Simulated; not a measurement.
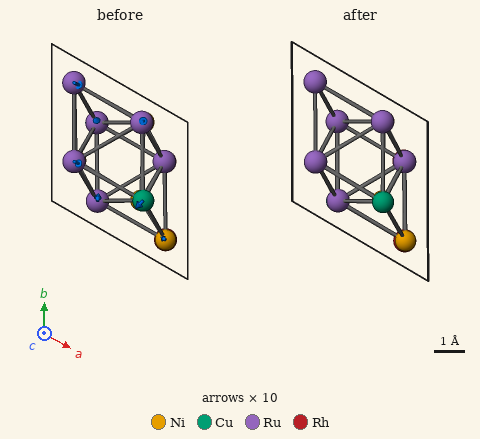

The structure of solid Cu₂Ni₂Ru₃Rh (a generated structure, set up in P1) (coarse preliminary run) before (left) and after (right) a relaxation, at one scale. The blue arrows give the displacements (the part carried along by the change of the cell is left out), magnified 10 times.

The picture is a ball-and-stick view of the cell of the calculation, seen along the c axis.

Case: elements placed on the hcp lattice with like neighbours.

All numbers below come from DFT PBE, scalar-relativistic, plane waves, PAW.

The input:
```yaml
crystal:
  lattice:
    - [2.63323712, -4.56090048, 0.0]
    - [2.63323714, 4.56090048, 0.0]
    - [0.0, 0.0, 8.4263588]
  atoms:
    - { symbol: Ni, position: [0.8373811682, 0.1695670424, 0.6241994781], spin: 2.0 }
    - { symbol: Ni, position: [0.6561507364, 0.3313328983, 0.3735824537], spin: 2.0 }
    - { symbol: Ni, position: [0.1762898036, 0.3450396251, 0.3758598085], spin: 2.0 }
    - { symbol: Ni, position: [0.6774938094, 0.8396037973, 0.3755003634], spin: 2.0 }
    - { symbol: Cu, position: [0.3352193693, 0.1679483957, 0.1233517201] }
    - { symbol: Cu, position: [0.3276869032, 0.6616037129, 0.1305572778] }
    - { symbol: Cu, position: [0.6734343181, 0.3380070365, 0.8755586101] }
    - { symbol: Cu, position: [0.1665428119, 0.8309385558, 0.3768503529] }
    - { symbol: Ru, position: [0.3366701727, 0.166947899, 0.6228665394] }
    - { symbol: Ru, position: [0.3330307849, 0.6644339306, 0.6226422094] }
    - { symbol: Ru, position: [0.8282276982, 0.6639366164, 0.6216258414] }
    - { symbol: Ru, position: [0.1644940107, 0.3328581109, 0.8737023106] }
    - { symbol: Ru, position: [0.6623082442, 0.8308703069, 0.8774700627] }
    - { symbol: Ru, position: [0.1630649564, 0.8342467079, 0.8751186829] }
    - { symbol: Rh, position: [0.8372269625, 0.1707619138, 0.1210434332] }
    - { symbol: Rh, position: [0.8322987435, 0.665557626, 0.1223469306] }
  symmetry: { detect: false }
basis:
  ecutwfc: 420
kpoints:
  mp_grid: { grid: [3, 3, 2], shift: [0.0, 0.0, 0.5] }
hamiltonian:
  xc: pbe
scf:
  occupations: { method: gaussian, width: 0.1 }
  lower_state_search: "off"
output:
  forces: true
  stress: true
  eigenvalues: true
  populations: true
magnetization:
  spin_polarized: true
relax:
  adjacent_minimum: "off"
  f_tol: 0.04
  max_steps: 50
  cell: { stress_tol: 0.3 }
```

Command:
```bash
dft run input.yaml --threads 4 --pin off --max-ram 9216MiB --backend cpu --events-out ev --progress --plain --runs-dir out
```

Question: Summarise the run.

Answer: The run was cut off at its time limit before the relaxation converged, so the last structure is only a point on the way. The energy falls by 20.1 meV per atom in 2 geometry steps. The largest force component goes from 1.2 to 0.15 eV/Å. The pressure goes from 4.02 to 0.01 GPa. The largest move relative to the cell is that of Rh15, 0.084 Å along [−1 −1 2]. Largest moves by element: Rh 0.084 Å, Ru 0.081 Å, Ni 0.048 Å, Cu 0.044 Å. The volume changes by +1.6 %, with a 5.266 → 5.287 Å (+0.4 %), b 5.266 → 5.344 Å (+1.5 %), c 8.426 → 8.452 Å (+0.3 %), α 90.0° → 90.3°, β 90.0° → 89.5°, γ 120.0° → 120.5°. Among the contacts that change: Ru12–Rh15 2.564 → 2.691 Å, Ru13–Rh15 2.572 → 2.682 Å, Cu5–Ru14 2.587 → 2.694 Å, Ru10–Ru14 2.632 → 2.531 Å. The space group stays P1 (No. 1). The program noted that the starting moments weren't kept.

Limits of the set-up: the k-point mesh is coarse for a cell with partly filled bands.

The PBE cell relaxation behind this (16 atoms in its input) was stopped at its time limit after 6.5 min of wall time on 4 threads of AMD EPYC 7R43 (Zen 3), with a peak memory of 1.3 GiB. The host was shared, so the time is rough. The program was a development build.
